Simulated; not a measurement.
CH2GaNO (GaH2(NCO))

Input

```
crystal:
  periodic: [false, false, false]
  atoms:
    - {symbol: Ga, position_ang: [0.644756, 1.120230, 0.001982]}
    - {symbol: H, position_ang: [2.197297, 0.985745, 0.046731]}
    - {symbol: H, position_ang: [-0.238871, 2.403935, -0.035129]}
    - {symbol: N, position_ang: [-0.279021, -0.466403, -0.017383]}
    - {symbol: C, position_ang: [-0.871564, -1.511308, -0.004021]}
    - {symbol: O, position_ang: [-1.452596, -2.532209, 0.007810]}
basis:
  gaussian: {orbitals: def2-TZVP, initial_orbitals: start.molden}
hamiltonian: {xc: pbe0, dispersion: d4}
scf: {omitted_lower_state_checks: [starts]}
output: {orbitals: {seedname: orbitals}}
```

Launched as:

```sh
dft run in.yaml --threads 4 --pin off --events-out ev --progress --plain --max-ram 3916MiB
```

Geometry: B3LYP-D4/def2-SVP.

Theory: RKS PBE0-D4/def2-TZVP.

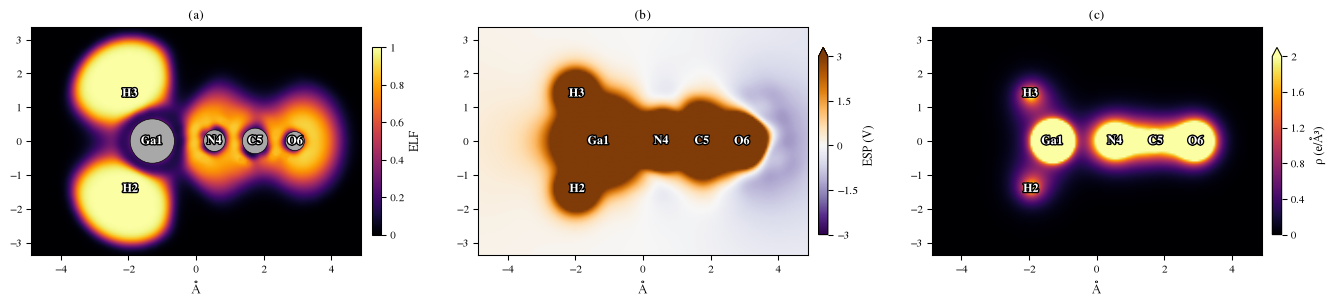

Figure 1. (a) electron localisation function; (b) molecular electrostatic potential; (c) total electron density on the molecular plane. Grey discs cover the atomic cores in the ELF map.

Q: Describe what can be read from this map.

A: The section cuts through Ga, H, N, C and O sites. C–O (1.17 Å): the density is about 3.6 e/Å³ at the midpoint; the ELF peaks at about 0.85 between the atoms; a multiple bond. C–N (1.20 Å): ρ is about 3.1 e/Å³ halfway; the ELF peaks at about 0.85 between the atoms; a multiple bond. Ga–N (1.84 Å): the density is about 0.83 e/Å³ at the midpoint; the ELF peaks at about 0.85 in the valence shell of N, 0.6 Å from its nucleus, and is about 0.25 at the midpoint. Ga–H (1.56 Å): ρ is about 1 e/Å³ halfway; the ELF climbs to about 1 towards the hydrogen. The ELF also peaks beside O6 and N4, away from the bonds: lone-pair regions. In this plane, outside the dense part of the molecule, the potential is most negative (−1.4 V) near O6.

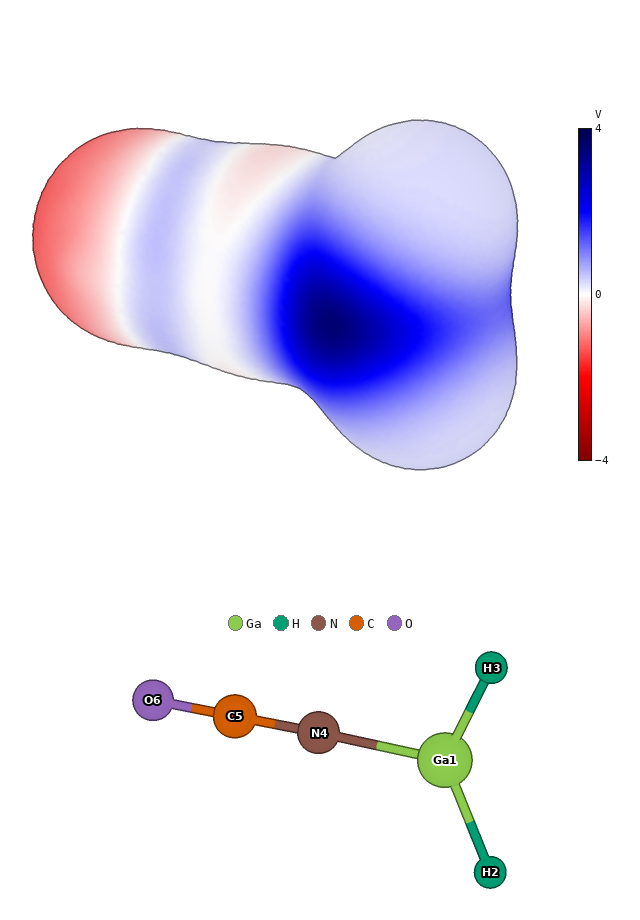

Figure 2. The electrostatic potential painted on the density surface at 0.002 e/bohr³, seen at a tilt; the colour scale runs from red (negative) to blue (positive). The bare structure is drawn below in the same view.

Q: Describe the electrostatic potential map.

A: The most negative region (about −1.3 V) lies over O6, the most positive (about +3.5 V) over Ga1. O6 is a likely acceptor of a hydrogen bond.

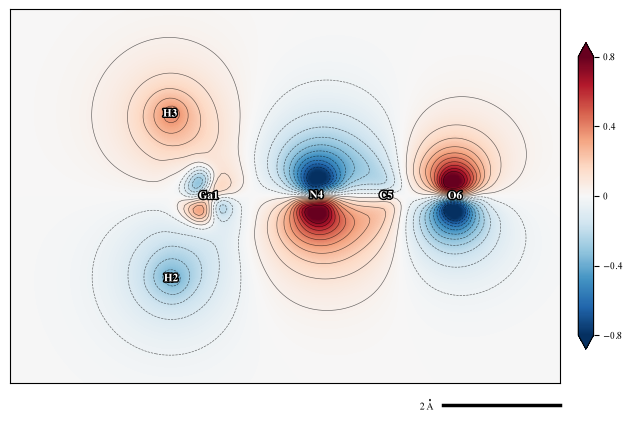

Figure 3. The HOMO on the molecular plane (values in Å⁻³ᐟ²; the overall sign is arbitrary).

Q: Describe this orbital and give its energy.

A: It lies mainly on N4 (about 35 %), O6 (about 25 %), C5 (about 10 %), Ga1 (about 10 %), H2 (about 5 %) and H3 (about 5 %); it is symmetric in the molecular plane (an in-plane orbital: σ, lone-pair or in-plane π type). Its energy is −8.12 eV.

Timing: the PBE0-D4/def2-TZVP single point behind this (6 atoms in its input) took 1 s of wall time on 4 threads of AMD EPYC 7B13. The host was shared, so the time is rough. The program was a development build.
